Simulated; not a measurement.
# Metal on semiconductor: SiC/WS2/Mg

Aim: where the metal's Fermi level sits in the semiconductor's gap in SiC/WS2/Mg, and what the stack passes. The semiconductor is SiC zinc blende(111), undoped, with its far face capped by hydrogen, and the metal is Mg hcp(0001), with WS2 2H layers between them (two layers in the relaxed core). After relaxation the nearest pair at the metal is Mg–S at 2.67 Å, along the normal. The common net has a side of 3.097 Å, which strains the semiconductor by +0.0 %, the layer between by -2.3 % and the metal by -2.9 %, against typed lattice constants near PBE's. The first steps treat the bulk crystals alone.

Program: an electronic-structure code. Level of theory: PBE+D3(BJ) DFT, plane waves, PAW files, in the first sound run; inputs show where later runs differ. Results are calculated unless marked as measured.

### 1. Set-up

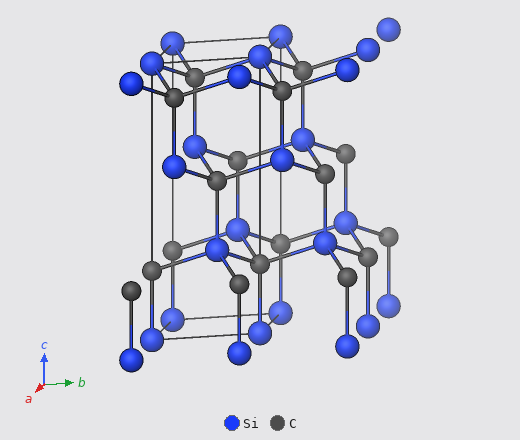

The starting structure, seen slightly off an axis (silicon blue, carbon dark grey). 2×2×1 cells are drawn. Bonds to atoms that aren't drawn are left out. Some periodic images of atoms are drawn too.

### 2. Layer spacing of the electrode, 6 atoms, electrode SiC zinc blende(111)

The electrode is held to the junction's net and relaxed along the normal; its spacing is used for the ideal lead layers.

Input file input.yaml:

```yaml
crystal:
  lattice:
    - [3.097, 0.0, 0.0]
    - [-1.5485, 2.6820806755, 0.0]
    - [0.0, 0.0, 7.5866014998]
  atoms:
    - { symbol: Si, position: [0.0, 0.0, 0.0] }
    - { symbol: C, position: [0.0, 0.0, 0.25] }
    - { symbol: Si, position: [0.3333333333, 0.6666666667, 0.3333333333] }
    - { symbol: C, position: [0.3333333333, 0.6666666667, 0.5833333333] }
    - { symbol: Si, position: [0.6666666667, 0.3333333333, 0.6666666667] }
    - { symbol: C, position: [0.6666666667, 0.3333333333, 0.9166666667] }
kpoints:
  mp_grid: { grid: [12, 12, 4] }
scf:
  occupations: { method: fermi_dirac, width: 0.1 }
  max_iter: 150
hamiltonian:
  xc: pbe
  dispersion: d3bj
relax:
  f_tol: 0.01
  max_steps: 40
  cell: { fix: [a, b, angles] }
```

Command:

```
dft run input.yaml --threads 4 --pin off --max-ram 12288MiB --backend cpu --events-out ev --progress --plain --runs-dir out
```

Numbers of over 12 decimals in the logs are rounded to 6 here.

The log of the run:

```text
Engine: dft, x86_64-unknown-linux-gnu
Pseudopotentials: kind: paw
Pseudopotential: Si, paw, valence charge 4, recommended cutoff 420 eV (normal), Si.paw
Pseudopotential: C, paw, valence charge 4, recommended cutoff 420 eV (normal), C.paw
Functional definition: PBE
  parameter kappa = 0.804
  parameter beta = 0.066725
  exchange = pbe_x(kappa = kappa, mu = beta*pi^2/3)
  correlation = pbe_c(beta = beta)
Crystal: 6 atoms, lattice volume = 63.017 Å³
Basis set: ecut = 420 eV, 1225 PW (Γ), exchange–correlation on 48×48×108 points (8 copies of the dense FFT grid, shifted against one another)
Bands: 18, of which v1, the nominal top of the filled ones, is band 12 counted from 1 (11 counted from 0)
Symmetry: 18 space group operations
Space group: R3m (ITA 160), of the structure as read, at distance tolerance 4.0e-5 Å
k-points: 69 of 576 (time reversal used)
Non-local potential: Si, projectors of the file, l = 0: 2, l = 1: 2, l = 2: 2
Non-local potential: C, projectors of the file, l = 0: 2, l = 1: 2, l = 2: 1
PAW form: soft (Blöchl's): semilocal exchange-correlation on the pseudo side does not see the compensation charge
PAW one-centre angular grid: Si, 110 points (default); XC on 64 Gauss nodes
PAW one-centre angular grid: C, 110 points (default); XC on 64 Gauss nodes
Initial density: superposition of atomic densities (neutral atoms: chi_scale 0, normalization atom), corrected by the library's trained network
Initial wavefunctions: pseudopotential atomic-orbital guess
Functional: x = pbe(κ = 0.804, μ = 0.219515), c = pbe(β = 0.066725)
SCF iter   1: F=—  HF=-2663.260620 eV  |F-HF|=—  |Δ(HF+E_count)|=         —  Δρ=2.38e-3  dr2=3.80e-3  ethr=1.77e-3  ⟨swp⟩=5.7  Hψ=7146  notcnv=0
preconditioner: auto → none  [insulator: Δε(μ)=1.348 eV  Ē_g=11.854 eV  σ=0.100 eV  W_gap=1.00  n_scr=4 (ndim 8)  ℏωp=22.9 eV  f_vac=0.000  D(μ)=0.00/eV (n_scr^D=0)  ε∞_Penn≈4.7]
SCF iter   2: F=—  HF=-2663.260552 eV  |F-HF|=—  |Δ(HF+E_count)|=   6.75e-5  Δρ=5.54e-4  dr2=5.85e-5  ethr=1.58e-5  ⟨swp⟩=2.3  Hψ=2588  notcnv=0
SCF iter   3: F=—  HF=-2663.260716 eV  |F-HF|=—  |Δ(HF+E_count)|=   1.64e-4  Δρ=2.58e-4  dr2=1.20e-5  ethr=2.44e-7  ⟨swp⟩=2.8  Hψ=1980  notcnv=0
iter 4 did not close the SCF: its close was put off for the readings that it lacked (scf_convergence_deferred on its scf_iter line)
SCF iter   4: F=-2663.260763 eV  HF=-2663.260762 eV  |F-HF|=1.88e-7  |Δ(HF+E_count)|=   4.61e-5  Δρ=1.36e-5  dr2=5.17e-8  ethr=5.01e-8  ⟨swp⟩=2.0  Hψ=1946  notcnv=0
iter 5 did not close the SCF: its close was put off for the readings that it lacked (scf_convergence_deferred on its scf_iter line)
SCF iter   5: F=-2663.260763 eV  HF=-2663.260763 eV  |F-HF|=7.41e-10  |Δ(HF+E_count)|=   2.12e-7  Δρ=1.49e-6  dr2=9.24e-10  ethr=2.16e-10  ⟨swp⟩=2.0  Hψ=1968  notcnv=0
SCF iter   6: F=-2663.260763 eV  HF=-2663.260763 eV  |F-HF|=2.82e-11  |Δ(HF+E_count)|=  8.76e-10  Δρ=2.40e-7  dr2=2.15e-11  ethr=3.85e-12  ⟨swp⟩=1.4  Hψ=3466  notcnv=0
SCF 1 converged in 6 iterations: F = -2663.260763 eV  dr2 = 2.15e-11
  greatest PAW one-centre occupation: 0.643 electrons in one spin orbital (limit 2), on the C atom at site 5 (counted from 0), in its partial waves of l = 0
relax step   1: F+E_penalty+E_count = -2663.26076253 eV  Δ(F+E_penalty+E_count) = +0.000e0 eV  max|allowed force component| = 5.993e-4 eV/Å  Δτ_max = 0.0000 Å  P = -4.555 GPa  Ω = 63.017 Å³  fix = [a, b, alpha, beta, gamma]  reactions: a -4.542, b -4.542 GPa  (6 SCF iters, dr2 threshold 1.00e-7 eV, accepted)
Crystal: 6 atoms, lattice volume = 62.565 Å³
Basis set: ecut = 420 eV, 1213 PW (Γ), exchange–correlation on 48×48×108 points (8 copies of the dense FFT grid, shifted against one another)
Initial density: handed on by an earlier stage of this run
Initial wavefunctions: those handed on with the density
iter 1 solved again at ethr=1.15e-5 eV; its pass at ethr=3.10e-3 eV (dr2=2.77e-3 eV) is discarded
SCF iter   1: F=—  HF=-2663.269685 eV  |F-HF|=—  |Δ(HF+E_count)|=         —  Δρ=2.01e-3  dr2=2.86e-3  ethr=1.15e-5  ⟨swp⟩=2.8  Hψ=7187  notcnv=0
preconditioner: auto → none  [insulator: Δε(μ)=1.332 eV  Ē_g=11.925 eV  σ=0.100 eV  W_gap=1.00  n_scr=4 (ndim 8)  ℏωp=23.0 eV  f_vac=0.000  D(μ)=0.00/eV (n_scr^D=0)  ε∞_Penn≈4.7]
SCF iter   2: F=—  HF=-2663.268825 eV  |F-HF|=—  |Δ(HF+E_count)|=   8.60e-4  Δρ=4.85e-4  dr2=1.13e-4  ethr=1.15e-5  ⟨swp⟩=2.1  Hψ=1886  notcnv=0
SCF iter   3: F=—  HF=-2663.268824 eV  |F-HF|=—  |Δ(HF+E_count)|=   1.59e-6  Δρ=1.54e-4  dr2=7.55e-6  ethr=4.73e-7  ⟨swp⟩=2.2  Hψ=2070  notcnv=0
iter 4 did not close the SCF: its close was put off for the readings that it lacked (scf_convergence_deferred on its scf_iter line)
SCF iter   4: F=-2663.268825 eV  HF=-2663.268825 eV  |F-HF|=1.08e-7  |Δ(HF+E_count)|=   1.43e-6  Δρ=2.11e-5  dr2=1.06e-7  ethr=3.15e-8  ⟨swp⟩=2.0  Hψ=2070  notcnv=0
iter 5 did not close the SCF: its close was put off for the readings that it lacked (scf_convergence_deferred on its scf_iter line)
SCF iter   5: F=-2663.268825 eV  HF=-2663.268825 eV  |F-HF|=1.18e-9  |Δ(HF+E_count)|=   1.19e-7  Δρ=1.90e-6  dr2=1.08e-9  ethr=4.43e-10  ⟨swp⟩=2.5  Hψ=2038  notcnv=0
SCF iter   6: F=-2663.268825 eV  HF=-2663.268825 eV  |F-HF|=1.32e-11  |Δ(HF+E_count)|=   1.38e-9  Δρ=1.92e-7  dr2=9.18e-12  ethr=4.48e-12  ⟨swp⟩=1.0  Hψ=3506  notcnv=0
SCF 2 converged in 6 iterations: F = -2663.268825 eV  dr2 = 9.18e-12
  greatest PAW one-centre occupation: 0.644 electrons in one spin orbital (limit 2), on the C atom at site 5 (counted from 0), in its partial waves of l = 0
relax step   2: F+E_penalty+E_count = -2663.26882530 eV  Δ(F+E_penalty+E_count) = -8.063e-3 eV  max|allowed force component| = 5.768e-2 eV/Å  Δτ_max = 0.0033 Å  P = -3.047 GPa  Ω = 62.565 Å³  energy of the carried Pulay correction = +8.085e-4 eV  fix = [a, b, alpha, beta, gamma]  reactions: a -4.094, b -4.094 GPa  (6 SCF iters, dr2 threshold 6.00e-7 eV, accepted)
Crystal: 6 atoms, lattice volume = 62.492 Å³
iter 1 solved again at ethr=3.71e-7 eV; its pass at ethr=3.10e-3 eV (dr2=8.91e-5 eV) is discarded
SCF iter   1: F=—  HF=-2663.269323 eV  |F-HF|=—  |Δ(HF+E_count)|=         —  Δρ=3.84e-4  dr2=9.75e-5  ethr=3.71e-7  ⟨swp⟩=2.8  Hψ=6920  notcnv=0
preconditioner: auto → none  [insulator: Δε(μ)=1.306 eV  Ē_g=11.926 eV  σ=0.100 eV  W_gap=1.00  n_scr=4 (ndim 8)  ℏωp=23.0 eV  f_vac=0.000  D(μ)=0.00/eV (n_scr^D=0)  ε∞_Penn≈4.7]
SCF iter   2: F=—  HF=-2663.269301 eV  |F-HF|=—  |Δ(HF+E_count)|=   2.19e-5  Δρ=9.94e-5  dr2=4.61e-6  ethr=3.71e-7  ⟨swp⟩=2.1  Hψ=1891  notcnv=0
iter 3 did not close the SCF: its close was put off for the readings that it lacked (scf_convergence_deferred on its scf_iter line)
SCF iter   3: F=-2663.269300 eV  HF=-2663.269300 eV  |F-HF|=9.92e-9  |Δ(HF+E_count)|=   1.41e-6  Δρ=2.48e-5  dr2=1.96e-7  ethr=1.92e-8  ⟨swp⟩=2.7  Hψ=2085  notcnv=0
iter 4 did not close the SCF: its close was put off for the readings that it lacked (scf_convergence_deferred on its scf_iter line)
SCF iter   4: F=-2663.269300 eV  HF=-2663.269300 eV  |F-HF|=3.39e-9  |Δ(HF+E_count)|=   3.66e-9  Δρ=4.71e-6  dr2=5.79e-9  ethr=8.15e-10  ⟨swp⟩=2.1  Hψ=2074  notcnv=0
iter 5 did not close the SCF: its close was put off for the readings that it lacked (scf_convergence_deferred on its scf_iter line)
SCF iter   5: F=-2663.269300 eV  HF=-2663.269300 eV  |F-HF|=1.11e-10  |Δ(HF+E_count)|=   3.74e-9  Δρ=5.50e-7  dr2=9.88e-11  ethr=2.41e-11  ⟨swp⟩=2.9  Hψ=2192  notcnv=0
SCF iter   6: F=-2663.269300 eV  HF=-2663.269300 eV  |F-HF|=2.27e-12  |Δ(HF+E_count)|=  1.28e-10  Δρ=8.88e-8  dr2=2.14e-12  ethr=1.00e-12  ⟨swp⟩=1.0  Hψ=3585  notcnv=0
SCF 3 converged in 6 iterations: F = -2663.269300 eV  dr2 = 2.14e-12
relax step   3: F+E_penalty+E_count = -2663.26929957 eV  Δ(F+E_penalty+E_count) = -4.743e-4 eV  max|allowed force component| = 3.655e-2 eV/Å  Δτ_max = 0.0003 Å  P = -2.797 GPa  Ω = 62.492 Å³  energy of the carried Pulay correction = +9.389e-4 eV  fix = [a, b, alpha, beta, gamma]  reactions: a -4.074, b -4.074 GPa  (6 SCF iters, dr2 threshold 6.00e-7 eV, accepted)
[...]
relax step   4: F+E_penalty+E_count = -2663.26942675 eV  Δ(F+E_penalty+E_count) = -1.272e-4 eV  max|allowed force component| = 3.364e-5 eV/Å  Δτ_max = 0.0009 Å  P = -2.755 GPa  Ω = 62.481 Å³  energy of the carried Pulay correction = +9.581e-4 eV  fix = [a, b, alpha, beta, gamma]  reactions: a -4.132, b -4.132 GPa  (6 SCF iters, dr2 threshold 1.46e-7 eV, accepted)
Initial wavefunctions: pseudopotential atomic-orbital guess (no wavefunctions were taken with the density)
iter 1 solved again at ethr=7.85e-8 eV; its pass at ethr=3.10e-3 eV (dr2=1.88e-5 eV) is discarded
SCF iter   1: F=—  HF=-2663.268558 eV  |F-HF|=—  |Δ(HF+E_count)|=         —  Δρ=4.28e-5  dr2=1.56e-7  ethr=7.85e-8  ⟨swp⟩=3.0  Hψ=10467  notcnv=0
preconditioner: auto → none  [insulator: Δε(μ)=1.310 eV  Ē_g=11.926 eV  σ=0.100 eV  W_gap=1.00  n_scr=4 (ndim 8)  ℏωp=23.0 eV  f_vac=0.000  D(μ)=0.00/eV (n_scr^D=0)  ε∞_Penn≈4.7]
SCF iter   2: F=—  HF=-2663.268567 eV  |F-HF|=—  |Δ(HF+E_count)|=   8.76e-6  Δρ=2.16e-5  dr2=3.44e-8  ethr=6.49e-10  ⟨swp⟩=2.0  Hψ=2062  notcnv=0
SCF iter   3: F=—  HF=-2663.268567 eV  |F-HF|=—  |Δ(HF+E_count)|=   1.42e-7  Δρ=3.02e-6  dr2=1.10e-9  ethr=1.43e-10  ⟨swp⟩=2.0  Hψ=2041  notcnv=0
SCF iter   4: F=—  HF=-2663.268567 eV  |F-HF|=—  |Δ(HF+E_count)|=   2.62e-9  Δρ=5.22e-7  dr2=6.34e-11  ethr=4.59e-12  ⟨swp⟩=2.2  Hψ=1993  notcnv=0
iter 5 did not close the SCF: its close was put off for the readings that it lacked (scf_convergence_deferred on its scf_iter line)
SCF iter   5: F=-2663.268567 eV  HF=-2663.268567 eV  |F-HF|=4.55e-13  |Δ(HF+E_count)|=  3.59e-11  Δρ=9.52e-8  dr2=2.09e-12  ethr=1.00e-12  ⟨swp⟩=1.0  Hψ=1242  notcnv=0
SCF iter   6: F=-2663.268567 eV  HF=-2663.268567 eV  |F-HF|=9.09e-13  |Δ(HF+E_count)|=  2.73e-12  Δρ=1.43e-8  dr2=3.92e-14  ethr=1.00e-12  ⟨swp⟩=2.3  Hψ=3641  notcnv=0
SCF 5 converged in 6 iterations: F = -2663.268567 eV  dr2 = 3.92e-14
relax step   5: F+E_penalty+E_count = -2663.26856672 eV  Δ(F+E_penalty+E_count) = +8.600e-4 eV  max|allowed force component| = 2.372e-5 eV/Å  Δτ_max = 0.0000 Å  P = -2.779 GPa  Ω = 62.481 Å³  fix = [a, b, alpha, beta, gamma]  reactions: a -4.147, b -4.147 GPa  stress off target by 4.38e-2 GPa on what of the cell is left free  SCF on the basis re-selected at this cell (its energy is not comparable with the rows above)  (6 SCF iters)
basis re-selected at this cell: Δ(F+E_penalty+E_count) = +8.600e-4 eV, ΔP = -0.024 GPa vs the last step (what re-selecting the basis moved, of the pressure what is left beyond the Pulay correction that the steps carried, after the strain that the cell walked since its last selection, with what the two solves' SCF thresholds leave and, on support functions, any second-order correction that the steps lacked; it is no m [...]
SCF converged after 6 iterations
Free energy (F): -2663.268567 eV
Harris-Foulkes:  -2663.268567 eV  (|F-HF|=9.09e-13)
Internal energy: -2663.268509 eV  (E = F + TS)
E sigma→0 (E₀):  -2663.268538 eV
Entropy (-TS):   -0.000058 eV (-0.010 meV/atom)
Fermi energy:    10.176135 eV
--- Per-component energies (eV) ---
  E_band       = 84.528992
  E_kinetic    = 406.109928
  E_local      = -314.411679  (includes V_loc(G=0)·N_el)
  E_nonlocal   = 155.304386
  E_hartree    = 96.363201
  E_xc         = -316.159897
  E_vxc        = -327.654188  (∫ρ·V_xc dr)
  E_paw        = -1836.181370  (= ΣΔE_a)
  E_vpaw       = -27.545893  (= ΣTr[D̂ρ^β])
  E_aug_tail   = 0.000035  (compensation charges beyond the density's cutoff)
  E_ewald      = -852.497801
  E_disp       = -1.795312  (pairwise vdW)
  E_smearing   = -0.000058  (= −TS)
  E_closure    = 0.000000  (closes the sum)
  Σ components = -2663.268567   (vs F -2663.268567, Δ=0.00e0)
--- Forces (eV/Å), atoms counted from 1 ---
  atom   1  Si    -0.00000000     0.00000000     0.00002386
  atom   2  C      0.00000000    -0.00000000    -0.00002359
  atom   3  Si    -0.00000000     0.00000000     0.00002386
  atom   4  C      0.00000000    -0.00000000    -0.00002359
  atom   5  Si     0.00000000     0.00000000     0.00002386
  atom   6  C      0.00000000    -0.00000000    -0.00002359
  max |Σ_I F_I| component: 8.15e-7 eV/Å
--- Stress (GPa, compression-positive) ---
       -4.146619      -0.000000      -0.000000
        0.000000      -4.146619       0.000000
       -0.000000       0.000000      -0.043770
  P = ⅓ Tr σ = -2.7790 GPa (-27.790 kbar)
--- Relaxed structure (4 steps of the walk, 4 accepted, 1 SCFs on fresh bases) ---
  F+E_penalty+E_count = -2663.26856672 eV   max|allowed force component| = 2.372e-5 eV/Å   (the final SCF, on the basis selected at the relaxed cell)
  cell:  # Å, volume = 62.4813 Å³
    - [3.097000, 0, 0]
    - [-1.548500, 2.682081, 0]
    - [0, 0, 7.522069]
  atoms:
    - { symbol: Si, position: [-1.025446315138081e-19, 0, -0.000279886] }
    - { symbol: C, position: [1.0254463151380812e-19, 0, 0.250280] }
    - { symbol: Si, position: [0.333333, 0.666667, 0.333053] }
    - { symbol: C, position: [0.333333, 0.666667, 0.583613] }
    - { symbol: Si, position: [0.666667, 0.333333, 0.666387] }
    - { symbol: C, position: [0.666667, 0.333333, 0.916947] }
```

It took 5.4 s on 4 threads of Intel Xeon 6975P-C (Granite Rapids), shared host; peak memory 0.51 GiB; 17 s of CPU time.

Relaxation path:

```
step  energy less that of the first step (eV)  largest force component (eV/Å)  pressure (GPa)  volume (Å³)
   1                                   0.0000                          0.0006           -4.55        63.02
   2                                  -0.0081                          0.0577           -3.05        62.56
   3                                  -0.0085                          0.0365           -2.80        62.49
   4                                  -0.0087                          0.0000           -2.76        62.48
  5*                                  -0.0078                          0.0000           -2.78        62.48
```

Relaxation steps marked * repeat the geometry before them on a plane-wave basis chosen anew for their cell, so energy and pressure can jump there.

Forces are held to the 18 operations that the run works with; a distortion that breaks them can't arise in this run.

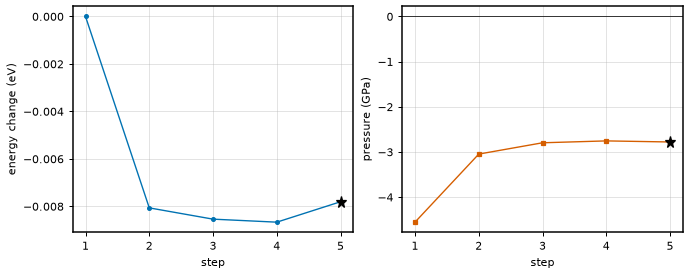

Energy and pressure along the relaxation. Stars mark steps on a basis chosen anew.

| cell as run | before | after | change |
| --- | --- | --- | --- |
| a (Å) | 3.097 | 3.097 | -0.0 % |
| b (Å) | 3.097 | 3.097 | -0.0 % |
| c (Å) | 7.587 | 7.522 | -0.9 % |
| volume (Å³/atom) | 10.50 | 10.41 | -0.9 % |

The relaxed structure:

```cif
data_structure
_symmetry_space_group_name_H-M 'P 1'
_symmetry_Int_Tables_number 1
_cell_length_a 3.0970
_cell_length_b 3.0970
_cell_length_c 7.5221
_cell_angle_alpha 90.000
_cell_angle_beta 90.000
_cell_angle_gamma 120.000
_cell_volume 62.48
loop_
_atom_site_label
_atom_site_type_symbol
_atom_site_fract_x
_atom_site_fract_y
_atom_site_fract_z
_atom_site_occupancy
Si1 Si 0.00000 0.00000 0.99972 1
C2 C 0.00000 0.00000 0.25028 1
Si3 Si 0.33333 0.66667 0.33305 1
C4 C 0.33333 0.66667 0.58361 1
Si5 Si 0.66667 0.33333 0.66639 1
C6 C 0.66667 0.33333 0.91695 1
```

Numbers from this step:

| Property | Result |
| --- | --- |
| free energy | -2663.2686 eV |
| Fermi energy | 10.18 eV |
| pressure | -2.779 GPa |

The relaxation ends with a largest force component of 2.4e-5 eV/Å.

(Part 1 of 5 ends here.)

[Logs are printed without paths, hosts, clocks, repeated set-up lines and the standing remarks that a program may print on its own settings, such as how far it seeks lower states.]

[Hosts, paths, dates, database ids (printed as entryN), source tags and the programs' standing remarks are cut or masked in the printed files.]
